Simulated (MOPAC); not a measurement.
## Run report: C₂H₄P (charge −1), property calculation

C₂H₄P, charge −1, SMILES C=C[PH-], computed with PM6, closed shell (MOPAC 23.2.5).

The geometry was optimised with PM6.

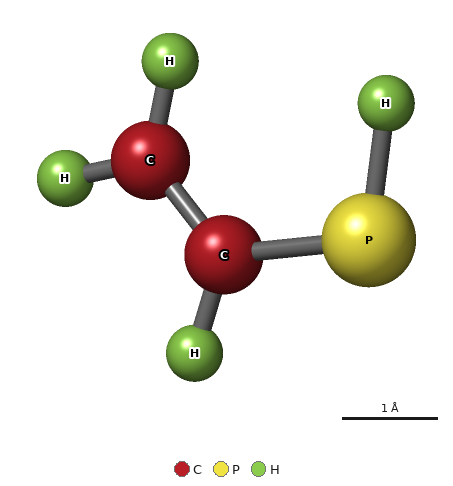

**Figure 1.** The structure as given in the input (ball-and-stick view, seen at a tilt).

Results in brief:

- outcome: converged
- heat of formation: 16.79 kcal/mol
- basis functions: 21
- HOMO: −1.47 eV
- LUMO: 6.61 eV
- hardware: 1 thread of Arm Neoverse N1, 16 GiB of memory available, shared host
- peak memory: 0.12 GiB

Remarks:

MOPAC's energies along a path are heats of formation.

Input file (c2h4p.mop):
```
charge=-1 vectors enpart 1scf pm6 aux(precision=6) t=10m threads=1
C2H4P

C      0.000000 +1     0.000000 +1     0.000000 +1
C      1.352630 +1     0.000000 +1     0.000000 +1
P      2.454897 +1     1.423547 +1     0.000000 +1
H     -0.604616 +1     0.881757 +1    -0.000289 +1
H     -0.573753 +1    -0.902153 +1     0.000221 +1
H      1.872160 +1    -0.965936 +1     0.000095 +1
H      1.539029 +1     2.549686 +1    -0.000231 +1
```

Run as:
```bash
mopac c2h4p.mop
```

What the program printed:
```
MOPAC v23.2.5
PM6 CALCULATION RESULTS

 *  PM6        - The PM6 Hamiltonian to be used
 *
 *
 *
 *                 CHARGE ON SYSTEM = -1
 *
 *
 *
 *  1SCF       - DO 1 SCF AND THEN STOP
 *  THREADS=1  - MULTI-THREADING NOT USED
 *  AUX        - OUTPUT AUXILIARY INFORMATION
 *  ENPART     - ENERGY TO BE PARTITIONED INTO COMPONENTS
 *  VECTORS    - FINAL EIGENVECTORS TO BE PRINTED
charge=-1 vectors enpart 1scf pm6 aux(precision=6) t=10m threads=1
 C2H4P

   ATOM   CHEMICAL          X               Y               Z
  NUMBER   SYMBOL      (ANGSTROMS)     (ANGSTROMS)     (ANGSTROMS)

     1       C          0.00000000  *   0.00000000  *   0.00000000  *
     2       C          1.35263000  *   0.00000000  *   0.00000000  *
     3       P          2.45489700  *   1.42354700  *   0.00000000  *
     4       H         -0.60461600  *   0.88175700  *  -0.00028900  *
     5       H         -0.57375300  *  -0.90215300  *   0.00022100  *
     6       H          1.87216000  *  -0.96593600  *   0.00009500  *
     7       H          1.53902900  *   2.54968600  *  -0.00023100  *

          CARTESIAN COORDINATES

    NO.       ATOM           X           Y           Z

     1         C          0.0000      0.0000      0.0000
     2         C          1.3526      0.0000      0.0000
     3         P          2.4549      1.4235      0.0000
     4         H         -0.6046      0.8818     -0.0003
     5         H         -0.5738     -0.9022      0.0002
     6         H          1.8722     -0.9659      0.0001
     7         H          1.5390      2.5497     -0.0002

           Empirical Formula: C2 H4 P  =     7 atoms

      MOLECULAR POINT GROUP   :   Cs

      RHF CALCULATION, NO. OF DOUBLY OCCUPIED LEVELS = 9

 -------------------------------------------------------------------------------
 charge=-1 vectors enpart 1scf pm6 aux(precision=6) t=10m threads=1
 C2H4P

     1SCF WAS SPECIFIED, SO BFGS WAS NOT USED
     SCF FIELD WAS ACHIEVED

                              PM6 CALCULATION

          FINAL HEAT OF FORMATION =         16.79132 KCAL/MOL =      70.25487 KJ/MOL

          COSMO AREA              =         97.88 SQUARE ANGSTROMS
          COSMO VOLUME            =         81.59 CUBIC ANGSTROMS

          IONIZATION POTENTIAL    =          1.473527 EV
          HOMO LUMO ENERGIES (EV) =         -1.474  6.605
          NO. OF FILLED LEVELS    =          9
          MOLECULAR WEIGHT        =         59.0274         POINT GROUP:  Cs

          MOLECULAR DIMENSIONS (Angstroms)

            Atom       Atom       Distance
            H     7    H     5     4.04710
            H     6    H     4     3.07707
            P     3    H     4     0.00025

          SCF CALCULATIONS        =          1

          WALL-CLOCK TIME         =      0.016 SECONDS
          COMPUTATION TIME        =      0.013 SECONDS

   ATOM   CHEMICAL          X               Y               Z
  NUMBER   SYMBOL      (ANGSTROMS)     (ANGSTROMS)     (ANGSTROMS)

     1       C          0.00000000  *   0.00000000  *   0.00000000  *
     2       C          1.35263000  *   0.00000000  *   0.00000000  *
     3       P          2.45489700  *   1.42354700  *   0.00000000  *
     4       H         -0.60461600  *   0.88175700  *  -0.00028900  *
     5       H         -0.57375300  *  -0.90215300  *   0.00022100  *
     6       H          1.87216000  *  -0.96593600  *   0.00009500  *
     7       H          1.53902900  *   2.54968600  *  -0.00023100  *

                             CARTESIAN COORDINATES

   1    C        0.000000000     0.000000000     0.000000000
   2    C        1.352630000     0.000000000     0.000000000
   3    P        2.454897000     1.423547000     0.000000000
   4    H       -0.604616000     0.881757000    -0.000289000
   5    H       -0.573753000    -0.902153000     0.000221000
   6    H        1.872160000    -0.965936000     0.000095000
   7    H        1.539029000     2.549686000    -0.000231000

           Empirical Formula: C2 H4 P  =     7 atoms

      MOLECULAR POINT GROUP   :   Cs

                EIGENVECTORS

   Root No.       1         2         3         4         5         6         7         8

                 1 a'      2 a'      3 a'      4 a'      5 a'      6 a'      1 a"      7 a'

               -21.168   -15.556   -12.776    -9.749    -8.799    -6.358    -5.609    -3.927

  S   C    1    0.5708    0.4552    0.0714   -0.0052   -0.0019    0.0241   -0.0000    0.0720
  Px  C    1    0.1836   -0.2777   -0.1615    0.4330   -0.4183    0.0495   -0.0000    0.1435
  Py  C    1   -0.0050   -0.0204    0.2542    0.4517    0.3844   -0.3681    0.0004    0.0948
  Pz  C    1   -0.0000   -0.0000   -0.0000   -0.0001   -0.0001    0.0005    0.6628   -0.0000
  S   C    2    0.6125   -0.3772   -0.1544    0.0981    0.0395    0.0301   -0.0000   -0.0909
  Px  C    2   -0.1559   -0.3345    0.0081   -0.3565    0.4415    0.0074   -0.0000   -0.1942
  Py  C    2   -0.0054   -0.0329    0.4020    0.2670    0.1075    0.5150   -0.0002   -0.1758
  Pz  C    2    0.0000   -0.0000   -0.0000   -0.0001   -0.0000    0.0003    0.6646    0.0000
  S   P    3    0.1737   -0.3734    0.5717   -0.3039   -0.0547    0.1256   -0.0001    0.5034
  Px  P    3   -0.1313    0.1137   -0.1832   -0.0924    0.0564    0.0026   -0.0001    0.7393
  Py  P    3   -0.1219    0.1587    0.1843   -0.0842   -0.4191   -0.4326    0.0002   -0.0139
  Pz  P    3   -0.0000    0.0000   -0.0000    0.0000    0.0000    0.0002    0.3438    0.0001
  x2  P    3   -0.0007    0.0247    0.0134    0.0248   -0.0032    0.0123   -0.0000    0.0074
  xz  P    3    0.0000   -0.0000    0.0000    0.0000   -0.0000   -0.0000   -0.0187   -0.0000
  z2  P    3   -0.0271    0.0134   -0.0092    0.0013    0.0018    0.0097   -0.0000    0.0100
  yz  P    3   -0.0000    0.0000   -0.0000    0.0000    0.0000   -0.0000   -0.0204    0.0000
  xy  P    3    0.0371   -0.0105   -0.0211    0.0176    0.0187    0.0221   -0.0000    0.0064
  S   H    4    0.2270    0.3035    0.2292    0.0813    0.3947   -0.2738    0.0002    0.0412
  S   H    5    0.2351    0.3237   -0.0376   -0.4403   -0.0700    0.2679   -0.0002   -0.1128
  S   H    6    0.2589   -0.2685   -0.2993   -0.2505    0.1325   -0.3796    0.0002   -0.0127
  S   H    7    0.0522   -0.1122    0.4244   -0.1686   -0.3298   -0.3173    0.0002   -0.2709

   Root No.       9        10        11        12        13        14        15        16

                 2 a"      3 a"      8 a'      9 a'     10 a'     11 a'     12 a'     13 a'

                -1.474     6.605     9.745    10.435    11.001    11.429    11.744    12.212

  S   C    1   -0.0000   -0.0000   -0.0719    0.0555    0.0472   -0.0044   -0.1538    0.6493
  Px  C    1   -0.0000    0.0000   -0.0563    0.1931    0.0355    0.6271   -0.2032   -0.0340
  Py  C    1   -0.0001   -0.0002    0.1161   -0.0642    0.3332    0.1925    0.5097    0.1147
  Pz  C    1   -0.5033   -0.5543   -0.0001    0.0000   -0.0001   -0.0000   -0.0001   -0.0000
  S   C    2    0.0000   -0.0000    0.3567    0.1531   -0.2898   -0.3281    0.2722   -0.1385
  Px  C    2    0.0000   -0.0000    0.2293    0.3324   -0.1758    0.3929   -0.1222    0.3740
  Py  C    2    0.0000    0.0000    0.4387   -0.0958    0.3128   -0.0984   -0.3788   -0.0706
  Pz  C    2    0.0560    0.7443    0.0000    0.0000   -0.0000    0.0000    0.0001    0.0000
  S   P    3   -0.0000   -0.0000   -0.1950   -0.2760   -0.1205    0.0758    0.0669    0.0103
  Px  P    3   -0.0001    0.0000    0.3399    0.4266    0.2043   -0.1685   -0.0816   -0.0610
  Py  P    3    0.0001   -0.0001    0.6243   -0.2588   -0.2762    0.1060   -0.0603    0.0892
  Pz  P    3    0.8623   -0.3719   -0.0000    0.0001    0.0000   -0.0000   -0.0000   -0.0000
  x2  P    3   -0.0000    0.0000   -0.0040   -0.0085    0.0022   -0.0017    0.0013   -0.0073
  xz  P    3    0.0012   -0.0122   -0.0000    0.0000    0.0000   -0.0000   -0.0000   -0.0000
  z2  P    3    0.0000    0.0000   -0.0108   -0.0168   -0.0083    0.0050    0.0036    0.0021
  yz  P    3    0.0007   -0.0191    0.0000   -0.0000   -0.0000    0.0000   -0.0000    0.0000
  xy  P    3   -0.0000   -0.0000    0.0307   -0.0171   -0.0155    0.0021   -0.0005    0.0017
  S   H    4    0.0000    0.0000   -0.0930    0.1363   -0.3290    0.1669   -0.3691   -0.5148
  S   H    5    0.0000   -0.0000    0.1816    0.0058    0.2622    0.4346    0.3905   -0.3348
  S   H    6   -0.0000   -0.0000    0.0394   -0.3834    0.5024   -0.0096   -0.3724   -0.0804
  S   H    7    0.0000    0.0000   -0.1353    0.5666    0.3324   -0.1887   -0.0244   -0.0684

              NET ATOMIC CHARGES AND DIPOLE CONTRIBUTIONS

  ATOM NO.   TYPE          CHARGE      No. of ELECS.   s-Pop       p-Pop       d-Pop
    1          C          -0.640775        4.6408     1.08800     3.55277
    2          C          -0.088362        4.0884     1.12324     2.96513
    3          P          -0.591002        5.5910     1.72191     3.85566     0.01343
    4          H           0.129456        0.8705     0.87054
    5          H           0.110624        0.8894     0.88938
    6          H           0.093443        0.9066     0.90656
    7          H          -0.013384        1.0134     1.01338
 DIPOLE           X         Y         Z       TOTAL
 POINT-CHG.     0.210    -0.853    -0.000     0.879
 HYBRID        -1.983    -0.162    -0.000     1.990
 SUM           -1.773    -1.015    -0.000     2.043

          ATOMIC ORBITAL ELECTRON POPULATIONS

     Atom    s        px        py        pz      x^2-y^2     xz        z^2       yz        xy
    1  C   1.08800   1.04479   1.12261   1.38538
    2  C   1.12324   0.99203   1.08343   0.88967
    3  P   1.72191   1.24403   0.88822   1.72341   0.00324   0.00070   0.00240   0.00084   0.00625
    4  H   0.87054
    5  H   0.88938
    6  H   0.90656
    7  H   1.01338

            For more detail of energy partitioning, add keyword 'LARGE'

                    Total contribution from hydrogen bonds:         0.000 disp.:    0.000 Tot:     0.000 kcal/mol

***  SUMMARY OF ENERGY PARTITION  ***
 ---------------------------------------
     ONE-CENTER TERMS

 ELECTRON-NUCLEAR  (ONE-ELECTRON)         -654.2712 EV
 ELECTRON-ELECTRON (TWO-ELECTRON)          293.8722 EV

 TOTAL OF ONE-CENTER TERMS                -360.3990 EV
 ---------------------------------------
     TWO-CENTER TERMS

 RESONANCE ENERGY                          -81.7404 EV
 EXCHANGE ENERGY                           -35.3678 EV

 EXCHANGE + RESONANCE ENERGY:             -117.1082 EV

 ELECTRON-ELECTRON REPULSION               760.2966 EV
 ELECTRON-NUCLEAR ATTRACTION             -1472.4218 EV
 NUCLEAR-NUCLEAR REPULSION                 748.1663 EV

 TOTAL ELECTROSTATIC INTERACTION            36.0410 EV

 GRAND TOTAL OF TWO-CENTER TERMS           -81.0672 EV
 ---------------------------------------
 ETOT (EONE + ETWO)                       -441.4662 EV

 *                    *
 * JOB ENDED NORMALLY *
 *                    *

 TOTAL JOB TIME:             0.03 SECONDS

 == MOPAC DONE ==
```

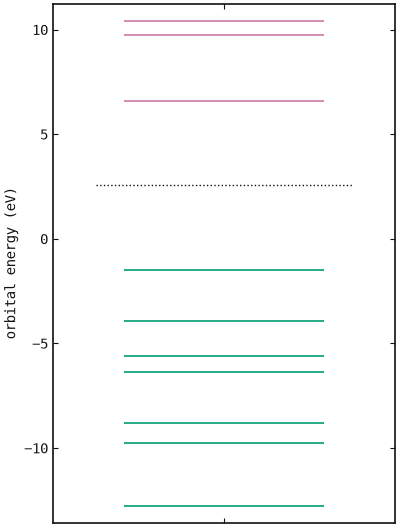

**Figure 2.** Orbital energies near the frontier; the dotted line parts filled from empty levels, and levels within 0.02 eV of each other stand side by side. Highest filled −1.47 eV, lowest empty 6.60 eV, 8.07 eV apart.
